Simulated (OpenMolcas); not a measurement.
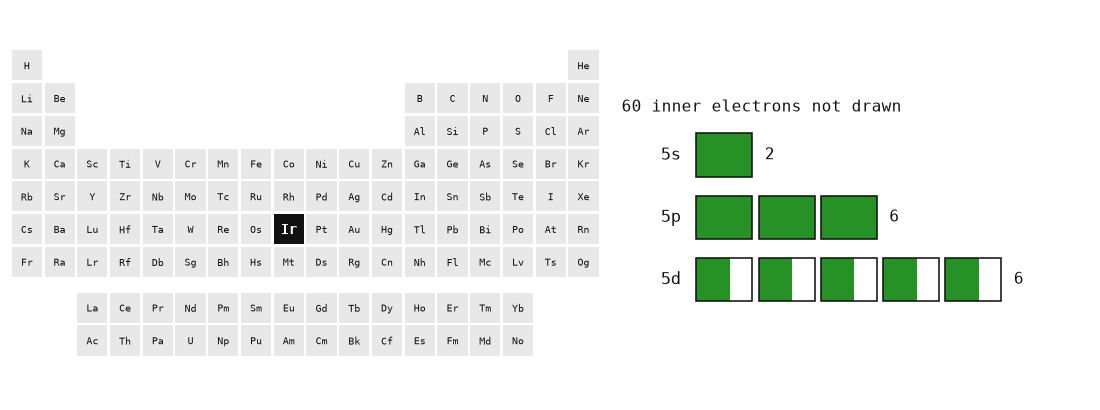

Left, the place of iridium in the periodic table; right, the outer shells of the leading configuration of the lowest level: a box for each of the 2l + 1 orbitals, shaded by the share of the shell that is filled, with the electron count at the right.

## Multiconfigurational calculation: Ir³⁺ complex (part 1 of 2)

System: Ir³⁺ with 6 ligands (F; octahedron, 2.151 Å), embedded in KCdF3 by model potentials and point charges, whose field is part of the energies.
Method: state-averaged CASSCF, active space 6 electrons in the shell 5d, basis ANO-RCC-VTZP on the metal and ANO-RCC-VDZP on the ligands, DKH2 scalar Hamiltonian, spin-orbit coupling by RASSI with atomic mean-field integrals (OpenMolcas).

**Input file**
```
&GATEWAY
Basis set
Ir.ANO-RCC-VTZP.
Ir1 0.0 0.0 0.0 Angstrom
End of basis
Basis set
F.ANO-RCC-VDZP.
L1 2.151000 0.000000 0.000000 Angstrom
L2 0.000000 2.151000 0.000000 Angstrom
L3 0.000000 0.000000 2.151000 Angstrom
End of basis
Basis set
Cd.EMB-AIMP.Lopez-Moraza.11s7p.1s1p.ECP.KCdF3.
PseudoCharge
* 3 symmetry-unique lattice sites within 7.6 angstrom
End of basis
Basis set
K.EMB-AIMP.Lopez-Moraza.0s.0s.ECP.KCdF3.
PseudoCharge
* 16 symmetry-unique lattice sites within 7.6 angstrom
End of basis
Basis set
Cd.EMB-AIMP.Lopez-Moraza.0s.0s.ECP.KCdF3.
PseudoCharge
* 10 symmetry-unique lattice sites within 7.6 angstrom
End of basis
Basis set
F.EMB-AIMP.Lopez-Moraza.0s.0s.ECP.KCdF3.
PseudoCharge
* 27 symmetry-unique lattice sites within 7.6 angstrom
End of basis
Symmetry
XYZ
AngMom=0.0 0.0 0.0
AMFI
RICD
XField
1533 Angstrom 0
* Evjen-weighted lattice charges
&SEWARD
&RASSCF
FileOrb=start.orb
Symmetry=1
Spin=5
nActEl=6 0 0
Inactive=30 34
Ras2=5 0
CIRoot=5 5 1
SDav=5
CIMx=300
Iter=150 100
PrWF=0.3
OrbListing=Nothing
MaxOrb=0
LevShft=1.0
>>> COPY $Project.JobIph JOB001
&RASSCF
FileOrb=start.orb
Symmetry=1
Spin=3
nActEl=6 0 0
Inactive=30 34
Ras2=5 0
CIRoot=45 45 1
SDav=45
CIMx=300
Iter=150 100
PrWF=0.3
OrbListing=Nothing
MaxOrb=0
LevShft=1.0
>>> COPY $Project.JobIph JOB002
&RASSCF
FileOrb=start.orb
Symmetry=1
Spin=1
nActEl=6 0 0
Inactive=30 34
Ras2=5 0
CIRoot=50 50 1
SDav=50
CIMx=300
Iter=150 100
PrWF=0.3
OrbListing=Nothing
MaxOrb=0
LevShft=1.0
>>> COPY $Project.JobIph JOB003
&RASSI
NrOfJobIphs=3 5 45 50
1 2 3 4 5
1 2 3 4 5 6 7 8 9 10 11 12 13 14 15 16 17 18 19 20 21 22 23 24 25 26 27
28 29 30 31 32 33 34 35 36 37 38 39 40 41 42 43 44 45
1 2 3 4 5 6 7 8 9 10 11 12 13 14 15 16 17 18 19 20 21 22 23 24 25 26 27
28 29 30 31 32 33 34 35 36 37 38 39 40 41 42 43 44 45 46 47 48 49 50
IphNames
JOB001
JOB002
JOB003
EJob
SpinOrbit
DIPRint=1.0
SOCoupling=1000.0
Subsets=2
Property=9
'ANGMOM' 1 'ANGMOM' 2 'ANGMOM' 3 'MLTPL  1' 1 'MLTPL  1' 2 'MLTPL  1' 3
'AMFI' 1 'AMFI' 2 'AMFI' 3
SOProperty=3
'ANGMOM' 1 'ANGMOM' 2 'ANGMOM' 3
```

The file start.orb holds starting orbitals from an earlier step. A driver script formed the levels outside the program, from RASSI's spin-orbit matrix and the active-space energies, averaged over the components of each term or state.

Hardware: 1 thread of Arm Neoverse V2, 24 GiB of memory available, shared host.

Run as:
```bash
OMP_NUM_THREADS=1 MOLCAS_MEM=2457 MOLCAS_PROJECT=a pymolcas a.inp > a.log  # once for each step of the input, in one work folder
```

**The program's output (extracts)**
```
--- SEWARD ---
Basis set label: IR.ANO-RCC...8S7P5D3F1G.

      Electronic valence basis set:
      ------------------
      Associated Effective Charge  77.000000 au
      Associated Actual Charge     77.000000 au
      Nuclear Model: Point charge

      Shell  nPrim  nBasis  Cartesian Spherical Contaminant
         s      24       8        X
         p      21       7        X
         d      15       5                 X
         f      11       3                 X
         g       4       1                 X
                  Relativistic Douglas-Kroll-Hess integrals:
                    - DKH order of Hamiltonian: 2
                    - DKH order of Properties : 0
                  Atomic mean-field integrals
--- RASSCF ---
Wave function specifications:
      -----------------------------

      Number of closed shell electrons         128
      Number of electrons in active shells       6
      Max number of holes in RAS1 space          0
      Max nr of electrons in RAS3 space          0
      Number of inactive orbitals               64
      Number of active orbitals                  5
      Number of secondary orbitals             123
      Spin quantum number                      2.0
      State symmetry                             1
Orbital specifications:
      -----------------------

      Symmetry species                           1   2
                                                ag  au
      Frozen orbitals                            0   0
      Inactive orbitals                         30  34
      Active orbitals                            5   0
      RAS1 orbitals                              0   0
      RAS2 orbitals                              5   0
      RAS3 orbitals                              0   0
      Secondary orbitals                        61  62
      Deleted orbitals                           0   0
      Number of basis functions                 96  96
      Number of CSFs                             5
      Number of root(s) required                 5
      Iter CI   SX   CI       RASSCF       Energy    max ROT     max BLB   max BLB  Level Ln srch  Step   QN
          iter iter root      energy       change     param      element    value   shift minimum  type update
 Nr of preliminary CI iterations:   1
      Total energies have been shifted. Add               -18000.00 au
        1   1   11    0  -408.65261173    0.00E+00  -7.80E-02   35  50 1  3.05E-01*  1.18   0.00    SX    NO
        2   1   12    0  -409.43986147   -7.87E-01* -7.46E-02   22  42 2  1.23E-01*  0.90   0.00    SX    NO
        3   1   12    0  -409.56455379   -1.25E-01* -3.99E-02   18  45 1  4.55E-02*  0.78   0.00    SX    NO
        4   1   11    0  -409.58634868   -2.18E-02* -1.97E-02   18  45 1  2.48E-02*  0.74   0.00    SX    NO
        5   1   11    0  -409.59149201   -5.14E-03* -1.71E-02   18  45 1  1.46E-02*  0.73   1.94    LS   YES
        6   1   10    0  -409.59307387   -1.58E-03*  6.67E-03   13  38 2  1.26E-02*  0.72   1.09    QN   YES
        7   1   10    0  -409.59357360   -5.00E-04* -2.40E-03   13  48 2  4.91E-03*  0.72   0.99    QN   YES
        8   1    9    0  -409.59370061   -1.27E-04* -8.11E-04   13  48 2  1.29E-03*  0.72   1.35    QN   YES
        9   1    8    0  -409.59371818   -1.76E-05*  3.76E-04   34  44 2  3.86E-04*  0.72   1.16    QN   YES
       10   1    8    0  -409.59372035   -2.16E-06*  2.18E-04   34  44 2  1.86E-04*  0.72   1.58    LS   YES
       11   1    8    0  -409.59372071   -3.59E-07* -1.08E-04   32  47 1  1.89E-04*  0.72   1.05    QN   YES
       12   1    7    0  -409.59372102   -3.18E-07* -4.59E-05   32  47 1  5.45E-05   0.72   1.42    LS   YES
       13   1    7    0  -409.59372106   -3.13E-08* -2.62E-05   34  38 2 -3.18E-05   0.72   0.99    QN   YES
       14   1    5    0  -409.59372107   -1.20E-08* -3.93E-05   22  52 2  1.22E-05   0.72   2.50    LS   YES
       15   1    7    0  -409.59372106    5.96E-09  -1.32E-05   19  44 2  3.05E-05   0.72   0.33    QN   YES
      Convergence after 15 iterations
       16   1    7    0  -409.59372107   -8.01E-09  -1.32E-05   19  44 2  1.17E-05   0.72   0.33    QN   YES
      Natural orbitals and occupation numbers for root  1
      sym 1:   1.000000   1.000000   1.000000   2.000000   1.000000
      Natural orbitals and occupation numbers for root  2
      sym 1:   1.000000   2.000000   1.000000   1.000000   1.000000
      Natural orbitals and occupation numbers for root  3
      sym 1:   2.000000   1.000000   1.000000   1.000000   1.000000
::    RASSCF root number  1 Total energy: -18409.62800271
::    RASSCF root number  2 Total energy: -18409.62800271
::    RASSCF root number  3 Total energy: -18409.62800271
::    RASSCF root number  4 Total energy: -18409.54229861
::    RASSCF root number  5 Total energy: -18409.54229861
--- RASSCF ---
Wave function specifications:
      -----------------------------

      Number of closed shell electrons         128
      Number of electrons in active shells       6
      Max number of holes in RAS1 space          0
      Max nr of electrons in RAS3 space          0
      Number of inactive orbitals               64
      Number of active orbitals                  5
      Number of secondary orbitals             123
      Spin quantum number                      1.0
      State symmetry                             1
Orbital specifications:
      -----------------------

      Symmetry species                           1   2
                                                ag  au
      Frozen orbitals                            0   0
      Inactive orbitals                         30  34
      Active orbitals                            5   0
      RAS1 orbitals                              0   0
      RAS2 orbitals                              5   0
      RAS3 orbitals                              0   0
      Secondary orbitals                        61  62
      Deleted orbitals                           0   0
      Number of basis functions                 96  96
      Number of CSFs                            45
      Number of root(s) required                45
      Iter CI   SX   CI       RASSCF       Energy    max ROT     max BLB   max BLB  Level Ln srch  Step   QN
          iter iter root      energy       change     param      element    value   shift minimum  type update
 Nr of preliminary CI iterations:   1
      Total energies have been shifted. Add               -18000.00 au
        1   1    9    0  -409.48417442    0.00E+00  -8.79E-03   31  46 1 -1.13E-02*  0.72   0.00    SX    NO
        2   1   10    0  -409.48521677   -1.04E-03*  5.69E-03   31  46 1 -5.45E-03*  0.72   0.00    SX    NO
        3   1    9    0  -409.48557271   -3.56E-04*  3.61E-03   31  46 1 -3.35E-03*  0.72   0.00    SX    NO
        4   1    9    0  -409.48570254   -1.30E-04*  2.34E-03   27  31 1 -1.95E-03*  0.72   0.00    SX    NO
        5   1    9    0  -409.48575108   -4.85E-05*  3.44E-03   27  31 1 -1.24E-03*  0.72   2.49    LS   YES
        6   1    8    0  -409.48577968   -2.86E-05* -4.66E-04   17  48 2  6.76E-04*  0.72   1.06    QN   YES
        7   1    8    0  -409.48578078   -1.09E-06*  1.31E-04   17  48 2 -3.82E-04*  0.72   0.79    QN   YES
        8   1    7    0  -409.48578114   -3.69E-07*  1.39E-04   22  45 1 -1.54E-04*  0.72   1.46    QN   YES
        9   1    6    0  -409.48578126   -1.15E-07* -5.17E-05   22  45 1 -5.18E-05   0.72   1.26    QN   YES
       10   1    5    0  -409.48578127   -1.40E-08*  1.49E-05   17  48 2  1.71E-05   0.72   1.36    QN   YES
       11   1    5    0  -409.48578127   -8.11E-10   3.49E-06   34  44 2 -7.00E-06   0.72   0.56    QN   YES
      Convergence after 11 iterations
       12   1    5    0  -409.48578127   -3.20E-10   3.49E-06   34  44 2 -2.33E-06   0.72   0.56    QN   YES
      Natural orbitals and occupation numbers for root  1
      sym 1:   1.116154   1.875379   0.912191   1.974288   0.121987
      Natural orbitals and occupation numbers for root  2
      sym 1:   1.871281   1.120229   0.907907   1.974334   0.126249
      Natural orbitals and occupation numbers for root  3
      sym 1:   1.973756   1.966494   0.026433   1.025065   1.008253
::    RASSCF root number  1 Total energy: -18409.63168076
::    RASSCF root number  2 Total energy: -18409.63168076
::    RASSCF root number  3 Total energy: -18409.63168076
::    RASSCF root number  4 Total energy: -18409.61053062
::    RASSCF root number  5 Total energy: -18409.61053062
::    RASSCF root number  6 Total energy: -18409.61053062
::    RASSCF root number  7 Total energy: -18409.55337300
::    RASSCF root number  8 Total energy: -18409.55337300
::    RASSCF root number  9 Total energy: -18409.55337300
::    RASSCF root number 10 Total energy: -18409.54929393
::    RASSCF root number 11 Total energy: -18409.54929393
::    RASSCF root number 12 Total energy: -18409.54929393
::    RASSCF root number 13 Total energy: -18409.53768159
::    RASSCF root number 14 Total energy: -18409.53768159
::    RASSCF root number 15 Total energy: -18409.53631750
::    RASSCF root number 16 Total energy: -18409.53631750
::    RASSCF root number 17 Total energy: -18409.53631750
::    RASSCF root number 18 Total energy: -18409.52351598
::    RASSCF root number 19 Total energy: -18409.52351598
::    RASSCF root number 20 Total energy: -18409.52351598
::    RASSCF root number 21 Total energy: -18409.49149692
::    RASSCF root number 22 Total energy: -18409.47188827
::    RASSCF root number 23 Total energy: -18409.47188827
::    RASSCF root number 24 Total energy: -18409.47188827
::    RASSCF root number 25 Total energy: -18409.46647148
::    RASSCF root number 26 Total energy: -18409.46647148
::    RASSCF root number 27 Total energy: -18409.45472830
::    RASSCF root number 28 Total energy: -18409.45472830
::    RASSCF root number 29 Total energy: -18409.45472830
::    RASSCF root number 30 Total energy: -18409.45349865
--- RASSCF ---
Wave function specifications:
      -----------------------------

      Number of closed shell electrons         128
      Number of electrons in active shells       6
      Max number of holes in RAS1 space          0
      Max nr of electrons in RAS3 space          0
      Number of inactive orbitals               64
      Number of active orbitals                  5
      Number of secondary orbitals             123
      Spin quantum number                      0.0
      State symmetry                             1
Orbital specifications:
      -----------------------

      Symmetry species                           1   2
                                                ag  au
      Frozen orbitals                            0   0
      Inactive orbitals                         30  34
      Active orbitals                            5   0
      RAS1 orbitals                              0   0
      RAS2 orbitals                              5   0
      RAS3 orbitals                              0   0
      Secondary orbitals                        61  62
      Deleted orbitals                           0   0
      Number of basis functions                 96  96
      Number of CSFs                            50
      Number of root(s) required                50
      Iter CI   SX   CI       RASSCF       Energy    max ROT     max BLB   max BLB  Level Ln srch  Step   QN
          iter iter root      energy       change     param      element    value   shift minimum  type update
 Nr of preliminary CI iterations:   1
      Total energies have been shifted. Add               -18000.00 au
        1   1    9    0  -409.43264621    0.00E+00   5.05E-03   31  46 1 -5.67E-03*  0.71   0.00    SX    NO
        2   1    9    0  -409.43292659   -2.80E-04*  3.19E-03   31  46 1 -2.89E-03*  0.71   0.00    SX    NO
        3   1    9    0  -409.43302579   -9.92E-05*  2.09E-03   31  46 1 -1.75E-03*  0.71   0.00    SX    NO
        4   1    9    0  -409.43306325   -3.75E-05*  1.39E-03   26  31 1 -1.16E-03*  0.71   0.00    SX    NO
        5   1    8    0  -409.43307783   -1.46E-05*  2.07E-03   26  31 1 -7.62E-04*  0.71   2.50    LS   YES
        6   1    7    0  -409.43308709   -9.26E-06* -4.24E-04   18  38 2 -2.86E-04*  0.71   1.12    QN   YES
        7   1    7    0  -409.43308755   -4.66E-07*  1.83E-04   18  48 2 -1.71E-04*  0.71   0.96    QN   YES
        8   1    6    0  -409.43308771   -1.55E-07*  1.12E-04   22  45 1 -7.80E-05   0.71   1.61    LS   YES
        9   1    6    0  -409.43308773   -2.38E-08*  1.11E-04   13  46 2  6.65E-05   0.71   0.95    QN   YES
       10   1    5    0  -409.43308776   -3.23E-08* -3.21E-05   32  42 2 -1.57E-05   0.71   1.28    QN   YES
       11   1    5    0  -409.43308777   -8.22E-10  -3.78E-06   34  44 2 -7.93E-06   0.71   0.45    QN   YES
      Convergence after 11 iterations
       12   1    5    0  -409.43308777   -4.18E-10  -3.78E-06   34  44 2 -3.23E-06   0.71   0.45    QN   YES
      Natural orbitals and occupation numbers for root  1
      sym 1:   1.984275   1.984275   0.023587   1.984275   0.023587
      Natural orbitals and occupation numbers for root  2
      sym 1:   1.978059   1.988898   0.029789   1.013166   0.990088
      Natural orbitals and occupation numbers for root  3
      sym 1:   1.988848   1.015250   0.031856   1.976035   0.988011
::    RASSCF root number  1 Total energy: -18409.67848751
::    RASSCF root number  2 Total energy: -18409.60168472
::    RASSCF root number  3 Total energy: -18409.60168472
::    RASSCF root number  4 Total energy: -18409.60168472
::    RASSCF root number  5 Total energy: -18409.55959441
::    RASSCF root number  6 Total energy: -18409.55959441
::    RASSCF root number  7 Total energy: -18409.55959441
::    RASSCF root number  8 Total energy: -18409.51617426
::    RASSCF root number  9 Total energy: -18409.51617426
::    RASSCF root number 10 Total energy: -18409.51617426
::    RASSCF root number 11 Total energy: -18409.51472692
::    RASSCF root number 12 Total energy: -18409.51472692
::    RASSCF root number 13 Total energy: -18409.51027299
::    RASSCF root number 14 Total energy: -18409.48977874
::    RASSCF root number 15 Total energy: -18409.48977874
::    RASSCF root number 16 Total energy: -18409.48977874
::    RASSCF root number 17 Total energy: -18409.48639134
::    RASSCF root number 18 Total energy: -18409.48304176
::    RASSCF root number 19 Total energy: -18409.48304176
::    RASSCF root number 20 Total energy: -18409.48304176
::    RASSCF root number 21 Total energy: -18409.45245999
::    RASSCF root number 22 Total energy: -18409.45245999
::    RASSCF root number 23 Total energy: -18409.43998398
::    RASSCF root number 24 Total energy: -18409.43998398
::    RASSCF root number 25 Total energy: -18409.43998398
::    RASSCF root number 26 Total energy: -18409.42400788
::    RASSCF root number 27 Total energy: -18409.42400788
::    RASSCF root number 28 Total energy: -18409.41767313
::    RASSCF root number 29 Total energy: -18409.41108536
::    RASSCF root number 30 Total energy: -18409.40606436
```

(Continued in part 2.) Outcome of the run: converged.

Time and hardware: the OpenMolcas run behind this (15 atoms in its input) took 76 s of wall time on one thread of Arm Neoverse V2. The machine was shared with other jobs.
